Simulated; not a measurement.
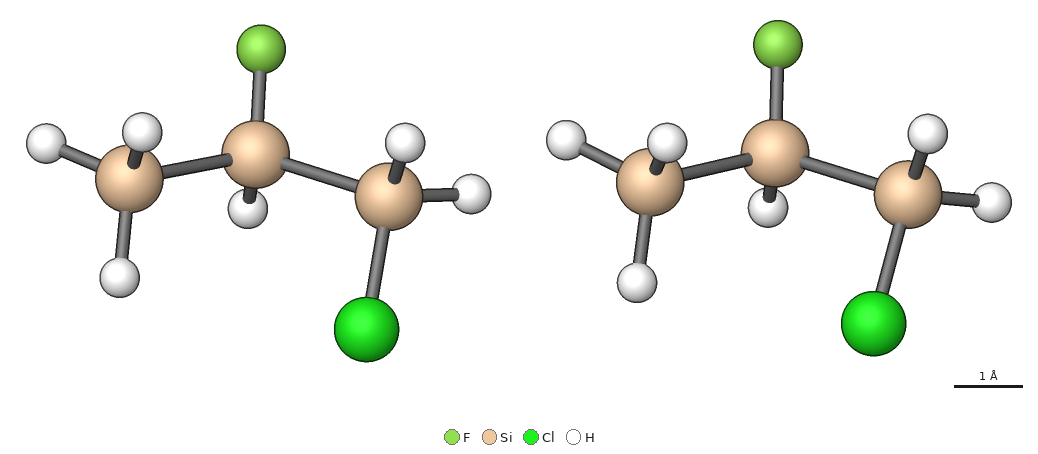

Two geometries of Si3H6ClF, drawn at one scale. One is the start of a relaxation, the other its converged end. A ball-and-stick model, seen from a free direction.

The calculation used RKS PBE0-D4/def2-TZVP. (force threshold 0.005 eV/Å; at most 150 steps)

> Which of the two is the end point?

The left one is the relaxed one. The start comes from PBE-D4/def2-SVP. The Cl atom moves most after the best rigid fit: 0.25 Å. Largest moves by element: Cl 0.25 Å, H 0.19 Å, F 0.08 Å, Si 0.06 Å. Some distances before and after: F–Si 1.653 → 1.613 Å, Cl–Si 2.100 → 2.067 Å, H–Si 1.504 → 1.484 Å, Si–Si 2.357 → 2.345 Å. Bond angles that change, for instance: Si–Si–Cl 101.5° → 104.2°. After 12 accepted moves (13 points after the start) the energy has fallen by 5.63 kJ/mol. The largest force component goes from 0.84 to 0.0037 eV/Å. The line search rejected the trial step at point 4 of the run, counted from 0. The run took 67 s on 4 threads of Arm Neoverse V1, with other jobs on the host.
